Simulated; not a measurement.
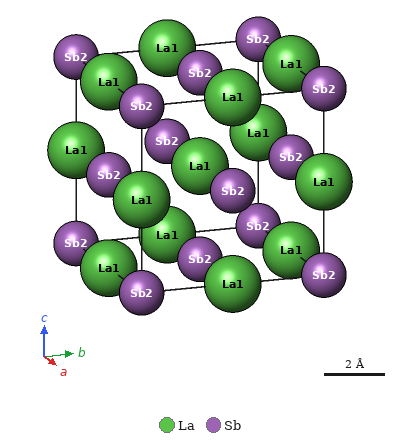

Figure 1. The structure (spheres-only view of the cell 4 times as large as that of the calculation, set on its symmetry axes, seen slightly off an axis; atoms are numbered from 1 in the order of the input). An atom can appear more than once, as a periodic image.

Run report: LaSb, single-point calculation

LaSb (Fm-3m, 2 atoms in the cell), computed with DFT PBE, scalar-relativistic, plane waves, PAW, no spin polarisation.

Figures and captions count atoms from 1; the log counts them from 0 in places.

**Input file**
```yaml
crystal:
  lattice:
    - [0.0, 3.2557799234, 3.2557799234]
    - [3.2557799234, 0.0, 3.2557799234]
    - [3.2557799234, 3.2557799234, 0.0]
  atoms:
    - { symbol: La, position: [0.5, 0.5, 0.5] }
    - { symbol: Sb, position: [0.0, 0.0, 0.0] }
basis:
  ecutwfc: 420
  ecutrho_ratio: 4
kpoints:
  mp_grid: { grid: [10, 10, 10] }
hamiltonian:
  xc: pbe
scf:
  occupations: { method: gaussian, width: 0.05 }
output:
  forces: true
  stress: true
  eigenvalues: true
```

Machine: 2 threads of Arm Neoverse V2, 24 GiB of memory available, shared host.

Launched with:
```bash
dft run input.yaml --threads 2 --pin off --max-ram 2662MiB --backend cpu --events-out ev --progress --plain --runs-dir out
```

**Log**
```
Engine: dft, aarch64-unknown-linux-gnu
Pseudopotentials: kind: paw
Pseudopotential: La, paw, valence charge 11, recommended cutoff 420 eV (normal), La.paw
Pseudopotential: Sb, paw, valence charge 15, recommended cutoff 420 eV (normal), Sb.paw
Functional definition: PBE
  parameter kappa = 0.804
  parameter beta = 0.06672455060314922
  exchange = pbe_x(kappa = kappa, mu = beta*pi^2/3)
  correlation = pbe_c(beta = beta)
Crystal: 2 atoms, lattice volume = 69.023 Å³
Basis set: ecut = 420 eV, 1363 PW (Γ), exchange–correlation on 64×64×64 points (8 copies of the dense FFT grid, shifted against one another)
Bands: 17, of which v1, the nominal top of the filled ones, is band 13 counted from 1 (12 counted from 0)
Symmetry: 48 space group operations
Space group: Fm-3m (ITA 225), of the structure as read, at distance tolerance 4.1e-5 Å
k-points: 47 of 1000
Non-local potential: La, projectors of the file, l = 0: 3, l = 1: 2, l = 2: 2, l = 3: 3
Non-local potential: Sb, projectors of the file, l = 0: 2, l = 1: 2, l = 2: 2, l = 3: 2
PAW form: soft (Blöchl's): semilocal exchange-correlation on the pseudo side does not see the compensation charge
PAW one-centre angular grid: La, 590 points (default); XC on 64 Gauss nodes
PAW one-centre angular grid: Sb, 590 points (default); XC on 64 Gauss nodes
Initial density: superposition of atomic densities (neutral atoms: chi_scale 0, normalization atom), corrected by the library's trained network
Initial wavefunctions: pseudopotential atomic-orbital guess
Functional: x = pbe(κ = 0.804, μ = 0.2195149727645171), c = pbe(β = 0.06672455060314922)
SCF iter   1: F=—  HF=-12737.134849 eV  |F-HF|=—  |Δ(HF+E_count)|=         —  Δρ=1.38e-3  dr2=2.70e-3  ethr=1.77e-3  ⟨swp⟩=5.3  Hψ=3615  notcnv=0
preconditioner: auto → none  [insulator: Δε(μ)=0.168 eV  Ē_g=10.616 eV  σ=0.050 eV  W_gap=0.50  n_scr=14 (ndim 8)  ℏωp=16.7 eV  f_vac=0.000  D(μ)=0.27/eV (n_scr^D=0)  ε∞_Penn≈3.5]
SCF iter   2: F=—  HF=-12737.133835 eV  |F-HF|=—  |Δ(HF+E_count)|=   1.01e-3  Δρ=1.01e-3  dr2=1.44e-3  ethr=1.04e-5  ⟨swp⟩=2.7  Hψ=2110  notcnv=0
SCF iter   3: F=—  HF=-12737.133424 eV  |F-HF|=—  |Δ(HF+E_count)|=   4.11e-4  Δρ=3.82e-4  dr2=6.98e-5  ethr=5.52e-6  ⟨swp⟩=2.9  Hψ=1535  notcnv=0
SCF iter   4: F=—  HF=-12737.133506 eV  |F-HF|=—  |Δ(HF+E_count)|=   8.23e-5  Δρ=2.10e-4  dr2=5.28e-5  ethr=2.69e-7  ⟨swp⟩=2.8  Hψ=1751  notcnv=0
SCF iter   5: F=—  HF=-12737.133488 eV  |F-HF|=—  |Δ(HF+E_count)|=   1.83e-5  Δρ=8.18e-5  dr2=8.42e-6  ethr=2.03e-7  ⟨swp⟩=2.8  Hψ=1256  notcnv=0
SCF iter   6: F=—  HF=-12737.133485 eV  |F-HF|=—  |Δ(HF+E_count)|=   2.70e-6  Δρ=2.92e-5  dr2=8.24e-7  ethr=3.24e-8  ⟨swp⟩=2.1  Hψ=1038  notcnv=0
SCF iter   7: F=—  HF=-12737.133485 eV  |F-HF|=—  |Δ(HF+E_count)|=   2.69e-7  Δρ=1.12e-5  dr2=1.23e-7  ethr=3.17e-9  ⟨swp⟩=2.8  Hψ=1263  notcnv=0
SCF iter   8: F=-12737.133485 eV  HF=-12737.133485 eV  |F-HF|=7.89e-10  |Δ(HF+E_count)|=   4.65e-8  Δρ=9.40e-7  dr2=8.40e-10  ethr=3.85e-10  ⟨swp⟩=5.1  Hψ=3038  notcnv=0
SCF 1 converged in 8 iterations: F = -12737.133485 eV  dr2 = 8.40e-10
  greatest PAW one-centre occupation: 0.995 electrons in one spin orbital (limit 2), on the Sb atom at site 1 (counted from 0), in its partial waves of l = 2
SCF converged after 8 iterations
Free energy (F): -12737.133485 eV
Harris-Foulkes:  -12737.133485 eV  (|F-HF|=7.89e-10)
Internal energy: -12737.133144 eV  (E = F + TS)
E sigma→0 (E₀):  -12737.133314 eV
Entropy (-TS):   -0.000340 eV (-0.170 meV/atom)
Fermi energy:    9.512733 eV
--- Per-component energies (eV) ---
  E_band       = -216.385281
  E_kinetic    = 399.075544
  E_local      = -2075.053042  (includes V_loc(G=0)·N_el)
  E_nonlocal   = 459.007063
  E_hartree    = 902.910012
  E_xc         = -277.834730
  E_vxc        = -243.948013  (∫ρ·V_xc dr)
  E_paw        = -9993.577079  (= ΣΔE_a)
  E_vpaw       = -561.285489  (= ΣTr[D̂ρ^β])
  E_aug_tail   = -0.000002  (compensation charges beyond the density's cutoff)
  E_ewald      = -2151.660910
  E_smearing   = -0.000340  (= −TS)
  E_closure    = -0.000000  (closes the sum)
  Σ components = -12737.133485   (vs F -12737.133485, Δ=0.00e0)
--- Forces (eV/Å), atoms counted from 1 ---
  atom   1  La     0.00000000    -0.00000000    -0.00000000
  atom   2  Sb    -0.00000000     0.00000000     0.00000000
  max |Σ_I F_I| component: 5.85e-30 eV/Å
--- Stress (GPa, compression-positive) ---
        0.929784       0.000000      -0.000000
       -0.000000       0.929784       0.000000
       -0.000000       0.000000       0.929784
  P = ⅓ Tr σ = 0.9298 GPa (9.298 kbar)
--- Band table (eV; the first three rows and the last of 47) ---
  k-point 0: bands = ["-23.0221", "-18.1199", "-18.1199", "-18.0927", "-18.0927", "-18.0927", "-6.6376", "-6.6376", "-6.6376", "0.6103", "9.7197", "9.7197", "9.7197", "10.8156", "10.8156", "10.8156", "11.4224"]
  k-point 1: bands = ["-23.0204", "-18.1201", "-18.1201", "-18.0926", "-18.0925", "-18.0925", "-6.6709", "-6.6381", "-6.6381", "0.7154", "9.1830", "9.3896", "9.3896", "10.8492", "10.9300", "10.9300", "11.5217"]
  k-point 2: bands = ["-23.0161", "-18.1205", "-18.1205", "-18.0925", "-18.0921", "-18.0921", "-6.7557", "-6.6394", "-6.6394", "1.0021", "8.1999", "8.8159", "8.8159", "10.8897", "11.1726", "11.1726", "11.6516"]
  k-point 46: bands = ["-23.0022", "-18.1202", "-18.1138", "-18.0923", "-18.0911", "-18.0897", "-6.8238", "-6.7803", "-6.7421", "1.4291", "7.8991", "8.0768", "8.2580", "10.9143", "11.3972", "11.6189", "11.6369"]
```

**Key numbers**

```csv
quantity,value
outcome,converged
space group (tolerance 0.01 Å),Fm-3m (225)
electrons treated,26
free energy,−12737.1335 eV
Fermi energy,9.513 eV
gap on the k-point mesh,none (metallic)
pressure,0.93 GPa
largest force (length of the vector),under 0.001 eV/Å
wall time,1.9 s (CPU time 3.6 s)
peak memory,0.38 GiB
```
